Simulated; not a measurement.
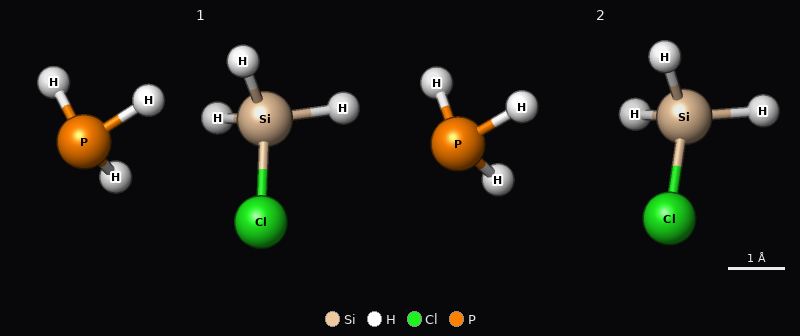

Two geometries of SiPH6Cl, drawn at one scale. One is the start of a relaxation, the other its converged end. Style: ball-and-stick. Shown at a tilt.

These are results of an electronic-structure code, RKS B3LYP-D4/6-31G*, not measurements. Set-up: no spin polarisation; force threshold 0.03 eV/Å; at most 50 steps.

Which of the two is the end point?

Structure 2 is the relaxed one. The run was meant to prepare an end point of a later path (reaction) calculation, from a guessed geometry; whether the relaxed structure still is that end point isn't judged here. Over 5 geometry steps the energy falls by 28.5 kJ/mol. Largest force component: 0.73 eV/Å at the start, 0.023 eV/Å at the end. The largest move after the best rigid fit is that of an H atom, 0.54 Å. By element the largest moves are H 0.54 Å, P 0.47 Å, Si 0.36 Å, Cl 0.18 Å. Among the contacts that change: H–Si 1.475 → 1.481 Å, Cl–Si 2.075 → 2.080 Å, H–P 1.419 → 1.423 Å. Bond angles that change, for instance: H–Si–Cl 111.1° → 108.6°, Cl–Si–H 106.0° → 108.2°. Cost: 18 s on 1 thread of Arm Neoverse V2 (shared host), peak memory 0.14 GiB.
